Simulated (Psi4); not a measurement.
Run report: SiSbNH$_{6}$, single-point calculation

- system: SiSbNH$_{6}$
- method: PBE/def2-SVPD, RKS, core potentials def2 (Psi4 1.11)

The geometry comes from this level: PBE0-D4/def2-TZVP.

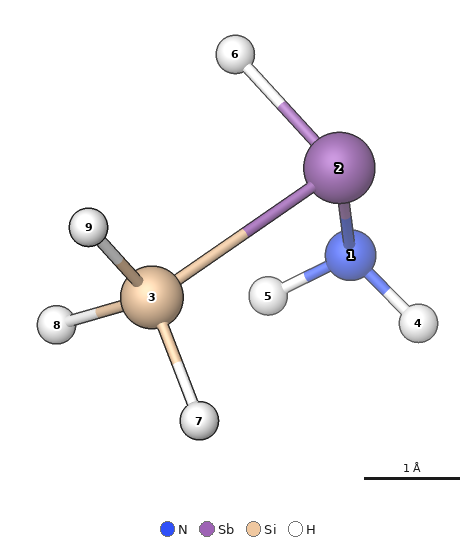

**Figure 1.** The structure (ball-and-stick view, seen at a tilt; atoms are numbered from 1 in the order of the input). Sticks mark near contacts. Bond lengths as drawn: H–N 1.01 Å, H–Sb 1.71 Å, H–Si 1.49 Å, N–Sb 2.05 Å and Sb–Si 2.59 Å.

## Input file (calc.py)
```python
import psi4

psi4.set_memory(1600000000)
psi4.set_num_threads(1)
psi4.set_output_file('output.dat', False)

mol = psi4.geometry("""
N     -0.047900     0.620300    -1.934300
Sb     1.099100     0.996000    -0.282300
Si     0.038700    -0.747700     1.308800
H      0.432500    -0.005800    -2.568300
H     -0.950100     0.214200    -1.720100
H      0.035500     2.193800     0.320100
H      0.619000    -2.091700     1.038700
H     -1.432400    -0.825300     1.086500
H      0.294000    -0.400200     2.733800
units angstrom
symmetry c1
""")

psi4.set_options({
    'basis': 'def2-SVPD',
    'scf_type': 'df',
    'guess': 'sap',
})

e, wfn = psi4.energy('pbe', molecule=mol, return_wfn=True)
print('E =', round(e, 9))
```

Launched with:
```bash
python calc.py
```

## The program's output
```
Psi4 1.11 release

   => Loading Basis Set <=

    Name: DEF2-SVPD
    Role: ORBITAL
    Keyword: BASIS

    !!!  WARNING: ECP capability is in beta. Please check occupations closely.  !!!

         ---------------------------------------------------------
                                   SCF
                              RKS Reference
                        1 Threads,   1525 MiB Core
         ---------------------------------------------------------

  ==> Geometry <==

    Molecular point group: c1
    Full point group: C1

    Geometry (in Angstrom), charge = 0, multiplicity = 1:

       Center              X                  Y                   Z               Mass
    ------------   -----------------  -----------------  -----------------  -----------------
         N           -0.830990069989    -0.014668989351    -1.793985586058    14.003074004430
         SB           0.316009930011     0.361031010649    -0.141985586058   120.903812000000
         SI          -0.744390069989    -1.382668989351     1.449114413942    27.976926534650
         H           -0.350590069989    -0.640768989351    -2.427985586058     1.007825032230
         H           -1.733190069989    -0.420768989351    -1.579785586058     1.007825032230
         H           -0.747590069989     1.558831010649     0.460414413942     1.007825032230
         H           -0.164090069989    -2.726668989351     1.179014413942     1.007825032230
         H           -2.215490069989    -1.460268989351     1.226814413942     1.007825032230
         H           -0.489090069989    -1.035168989351     2.874114413942     1.007825032230

  Running in c1 symmetry.

  Rotational constants: A =      0.24643  B =      0.08699  C =      0.06784 [cm^-1]
  Rotational constants: A =   7387.72553  B =   2607.77509  C =   2033.69775 [MHz]
  Nuclear repulsion =  184.677133463012240

  Charge       = 0
  Multiplicity = 1
  Electrons    = 50
  Nalpha       = 25
  Nbeta        = 25

  ==> Algorithm <==

  SCF Algorithm Type is DF.
  DIIS enabled.
  MOM disabled.
  Fractional occupation disabled.
  Guess Type is SAP.
  Energy threshold   = 1.00e-06
  Density threshold  = 1.00e-06
  Integral threshold = 1.00e-12

  ==> Primary Basis <==

  Basis Set: DEF2-SVPD
    Blend: DEF2-SVPD
    Number of shells: 54
    Number of basis functions: 124
    Number of Cartesian functions: 131
    Spherical Harmonics?: true
    Max angular momentum: 2

  Core potential: DEF2-SVPD
    Number of shells: 4
    Number of ECP primitives: 18
    Number of ECP core electrons: 28
    Max angular momentum: 3

  ==> DFT Potential <==

   => LibXC <=

    Version 7.1.2

   => Composite Functional: PBE <=

    PBE GGA Exchange-Correlation Functional

    Deriv               =              1
    GGA                 =           TRUE
    Meta                =          FALSE

    Exchange Hybrid     =          FALSE
    MP2 Hybrid          =          FALSE

   => Exchange Functionals <=

    1.0000     XC_GGA_X_PBE

   => Correlation Functionals <=

    1.0000     XC_GGA_C_PBE

   => LibXC Density Thresholds  <==

    XC_GGA_C_PBE:  1.00E-12
    XC_GGA_X_PBE:  1.00E-15

   => Molecular Quadrature <=

    Radial Scheme          =       TREUTLER
    Pruning Scheme         =           NONE
    Nuclear Scheme         =       TREUTLER

    Blocking Scheme        =         OCTREE
    BS radius alpha        =              1
    Pruning alpha          =              1
    Radial Points          =             75
    Spherical Points       =            302
    Total Points           =         195319
    Total Blocks           =           1521
    Max Points             =            256
    Max Functions          =            123
    Weights Tolerance      =       1.00E-15

   => Loading Basis Set <=

    Name: (DEF2-SVPD AUX)
    Role: JKFIT
    Keyword: DF_BASIS_SCF

  ==> Integral Setup <==

  DFHelper Memory: AOs need 0.066 GiB; user supplied 0.532 GiB.
  SCF_SUBTYPE=INCORE selected. In-core MEM_DF algorithm will be used.
  Using in-core AOs.

  ==> MemDFJK: Density-Fitted J/K Matrices <==

    J tasked:                   Yes
    K tasked:                    No
    wK tasked:                   No
    Memory [MiB]:               544
    Algorithm:                 Core
    Schwarz Cutoff:           1E-12
    Mask sparsity (%):       1.0926
    Fitting Condition:        1E-10

   => Auxiliary Basis Set <=

  Basis Set: (DEF2-SVPD AUX)
    Blend: DEF2-UNIVERSAL-JKFIT
    Number of shells: 145
    Number of basis functions: 531
    Number of Cartesian functions: 677
    Spherical Harmonics?: true
    Max angular momentum: 5

  Cached 100.0% of DFT collocation blocks in 0.586 [GiB].

  Minimum eigenvalue in the overlap matrix is 3.7859594077E-04.
  Reciprocal condition number of the overlap matrix is 5.0132945763E-05.
    Using symmetric orthogonalization.

  ==> Pre-Iterations <==

  ==> SAP guess <==

   => Molecular Quadrature <=

    Radial Scheme          =       TREUTLER
    Pruning Scheme         =           NONE
    Nuclear Scheme         =       TREUTLER

    Blocking Scheme        =         OCTREE
    BS radius alpha        =              1
    Pruning alpha          =              1
    Radial Points          =             75
    Spherical Points       =            302
    Total Points           =         195321
    Total Blocks           =           1520
    Max Points             =            256
    Max Functions          =            123
    Weights Tolerance      =       1.00E-15

   -------------------------------------------------------
    Irrep   Nso     Nmo     Nalpha   Nbeta   Ndocc  Nsocc
   -------------------------------------------------------
     A        124     124      25      25      25       0
   -------------------------------------------------------
    Total     124     124      25      25      25       0
   -------------------------------------------------------

  ==> Iterations <==

                           Total Energy        Delta E     RMS |[F,P]|

   @DF-RKS iter   1:  -368.76752955184526   -3.68768e+02   2.10318e-01 ADIIS
   @DF-RKS iter   2:  -570.54592482339342   -2.01778e+02   3.32394e-02 DIIS/ADIIS
   @DF-RKS iter   3:  -501.44813423030189    6.90978e+01   5.70496e-02 DIIS/ADIIS
   @DF-RKS iter   4:  -581.61093734402721   -8.01628e+01   2.26350e-02 DIIS/ADIIS
   @DF-RKS iter   5:  -583.69915500354011   -2.08822e+00   1.65759e-02 DIIS/ADIIS
   @DF-RKS iter   6:  -581.20126078947078    2.49789e+00   1.72800e-02 DIIS/ADIIS
   @DF-RKS iter   7:  -587.64614079097908   -6.44488e+00   2.81385e-03 DIIS/ADIIS
   @DF-RKS iter   8:  -587.70216642399305   -5.60256e-02   1.44281e-03 DIIS/ADIIS
   @DF-RKS iter   9:  -587.71928356907904   -1.71171e-02   8.42602e-04 DIIS/ADIIS
   @DF-RKS iter  10:  -587.72623013868395   -6.94657e-03   3.33363e-04 DIIS/ADIIS
   @DF-RKS iter  11:  -587.72778129124276   -1.55115e-03   1.23999e-04 DIIS/ADIIS
   @DF-RKS iter  12:  -587.72795134130274   -1.70050e-04   2.97205e-05 DIIS
   @DF-RKS iter  13:  -587.72796093468992   -9.59339e-06   7.08737e-06 DIIS
   @DF-RKS iter  14:  -587.72796159579900   -6.61109e-07   1.52200e-06 DIIS
   @DF-RKS iter  15:  -587.72796162715474   -3.13557e-08   6.28066e-07 DIIS
  Energy and wave function converged.

  ==> Post-Iterations <==

   Electrons on quadrature grid:
      Ntotal   =   50.0000485010 ; deviation = 4.850e-05

    Orbital Energies [Eh]
    ---------------------

    Doubly Occupied:

       1A    -65.404852     2A    -13.990322     3A     -5.500711
       4A     -5.058127     5A     -3.771437     6A     -3.768733
       7A     -3.764871     8A     -3.472844     9A     -3.472095
      10A     -3.472015    11A     -1.212832    12A     -1.210565
      13A     -1.207799    14A     -1.205781    15A     -1.204082
      16A     -0.759305    17A     -0.528907    18A     -0.466569
      19A     -0.432654    20A     -0.334262    21A     -0.316246
      22A     -0.313059    23A     -0.288328    24A     -0.227993
      25A     -0.213117

    Virtual:

      26A     -0.059702    27A     -0.035489    28A     -0.022385
      29A      0.003938    30A      0.006013    31A      0.020880
      32A      0.043446    33A      0.059947    34A      0.063639
      35A      0.074939    36A      0.086828    37A      0.100944
      38A      0.105369    39A      0.109211    40A      0.119889
      41A      0.137076    42A      0.137997    43A      0.156677
      44A      0.175126    45A      0.178781    46A      0.195693
      47A      0.207130    48A      0.216975    49A      0.219304
      50A      0.239801    51A      0.254236    52A      0.261922
      53A      0.271029    54A      0.280317    55A      0.289047
      56A      0.302535    57A      0.310301    58A      0.323220
      59A      0.346612    60A      0.355838    61A      0.358717
      62A      0.377398    63A      0.385656    64A      0.394562
      65A      0.408406    66A      0.421953    67A      0.437970
      68A      0.449944    69A      0.463252    70A      0.473627
      71A      0.484960    72A      0.531983    73A      0.535157
      74A      0.546697    75A      0.570039    76A      0.602205
      77A      0.610517    78A      0.617067    79A      0.646466
      80A      0.662150    81A      0.690134    82A      0.699605
      83A      0.708729    84A      0.744660    85A      0.758810
      86A      0.772149    87A      0.848887    88A      0.882588
      89A      0.905941    90A      0.989500    91A      1.011113
      92A      1.024617    93A      1.043323    94A      1.063527
      95A      1.293895    96A      1.326064    97A      1.372387
      98A      1.532139    99A      1.614456   100A      1.621043
     101A      1.643344   102A      1.657018   103A      1.715871
     104A      1.736254   105A      1.775975   106A      1.797507
     107A      1.825005   108A      1.828512   109A      1.874845
     110A      1.926581   111A      1.966017   112A      2.079133
     113A      2.166432   114A      2.181769   115A      2.184784
     116A      2.511675   117A      2.557757   118A      2.713764
     119A      3.097278   120A      3.432308   121A     18.763542
     122A     18.951405   123A     19.467756   124A     54.722803

    Final Occupation by Irrep:
              A
    DOCC [    25 ]
    NA   [    25 ]
    NB   [    25 ]

  @DF-RKS Final Energy:  -587.72796162715474

   => Energetics <=

    Nuclear Repulsion Energy =            184.6771334630122396
    One-Electron Energy =               -1266.9599036368990710
    Two-Electron Energy =                 543.7111638286571633
    DFT Exchange-Correlation Energy =     -49.1563552819250802
    Empirical Dispersion Energy =           0.0000000000000000
    VV10 Nonlocal Energy =                  0.0000000000000000
    Total Energy =                       -587.7279616271547411

Computation Completed

Properties will be evaluated at   0.000000,   0.000000,   0.000000 [a0]

Properties computed using the SCF density matrix

 Multipole Moments:

 ------------------------------------------------------------------------------------
     Multipole            Electronic (a.u.)      Nuclear  (a.u.)        Total (a.u.)
 ------------------------------------------------------------------------------------

 L = 1.  Multiply by 2.5417464519 to convert [e a0] to [Debye]
 Dipole X            :         27.7964256          -27.7226668            0.0737588
 Dipole Y            :         29.6850394          -30.0110231           -0.3259836
 Dipole Z            :        -11.7552072           11.7099160           -0.0452911
 Magnitude           :                                                    0.3372788

 ------------------------------------------------------------------------------------

	total time  =         15 seconds =       0.25 minutes
```

## Standard output
```
E = -587.727961627
```

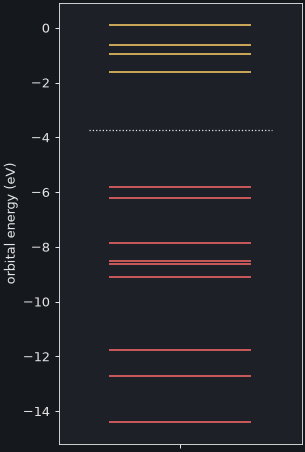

**Figure 2.** Orbital energies near the frontier; the dotted line parts filled from empty levels, and levels within 0.02 eV of each other stand side by side. Highest filled −5.80 eV, lowest empty −1.62 eV, 4.18 eV apart.

## Key numbers

| quantity | value |
| --- | --- |
| outcome | converged |
| total energy | −587.727962 hartree |
| basis functions | 124 |
| HOMO | −5.80 eV |
| LUMO | −1.62 eV |
| dipole moment | 0.86 D |
| hardware | 1 thread of Intel Xeon @ 2.50GHz (Skylake/Cascade Lake), 64 GiB of memory available, shared host |
| wall time | 17 s |
| peak memory | 0.88 GiB |
